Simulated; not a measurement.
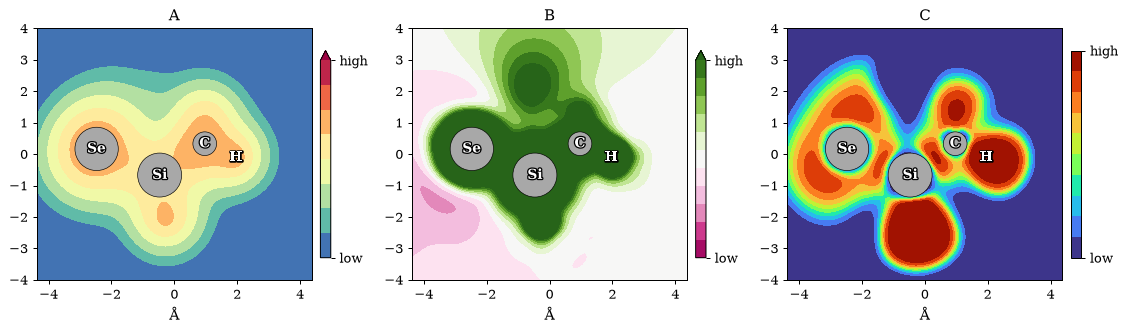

CH₃NaSeSi: 3 fields on the plane of atoms C1, Si4 and Se3, with unlabelled colour scales. Grey discs cover the atomic cores.

Geometry: PBE0-D3(BJ)/def2-SVP.

Computed with isolated molecule in a Gaussian basis; Kohn-Sham density functional theory, functional PBE0.

```xyz
7

C    -2.0731   -2.1594    0.0537
Na   -2.0677   -2.8077   -2.4599
Se    0.6240   -2.1282   -2.0863
Si   -0.3735   -2.4788   -0.1901
H    -2.5678   -1.3125   -0.4448
H    -2.5780   -2.4862    0.9696
H     0.3079   -3.2922    0.8620
```

Q: Match the panels to the quantities (electron density, electron localisation function and electrostatic potential).

A: Panel A: electron density. Panel B: electrostatic potential (strongly positive close to the atoms, with negative regions outside electron-rich atoms). Panel C: electron localisation function. From the grid: C–Si (1.75 Å): ρ at the midpoint is about 1.1 e/Å³; the ELF peaks at about 0.90 between the atoms (localised, covalent bonding). Si–Se (2.17 Å): the density is about 0.81 e/Å³ at the midpoint, with its minimum of 0.7 e/Å³ about 0.8 Å from Si; the ELF peaks at about 0.85 between the atoms; localised, covalent bonding.

Time and hardware: the run behind this (7 atoms in its input) took 36 s (wall time) on one thread of AMD EPYC (Zen 3). The command was `dft run input.yaml --threads 1 --pin off --max-ram 2610MiB --events-out events.jsonl --progress --plain --runs-dir runs`. The host was shared, and the program was a development build.
